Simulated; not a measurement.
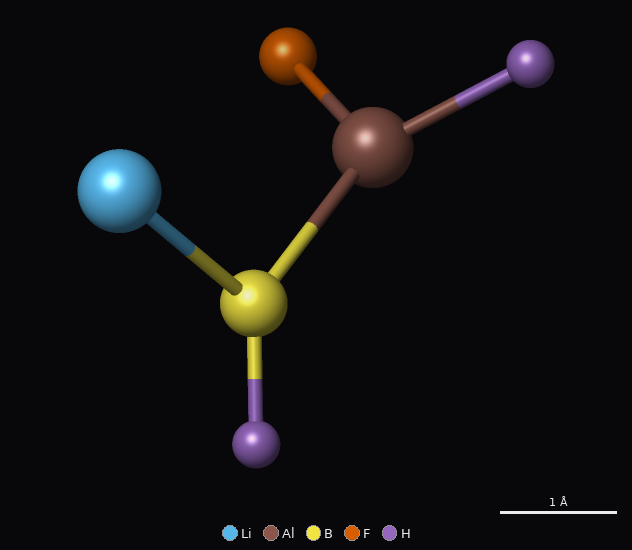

Ball-and-stick drawing of a structure. Every bond is drawn as one stick, whatever its order.

The geometry was computed by an optimisation with PBE-D4/def2-SVP. No frequency run is at hand to confirm it as a minimum.

Identify the structure.

The molecule is AlBFH₂Li. This geometry has C1 symmetry. Coordination, clear cases only: 1 B trigonal planar.

The calculation behind this (6 atoms in its input) took 20 s of wall time on 2 threads of Arm Neoverse V2. The host was shared, so the time is rough. The program was a development build.
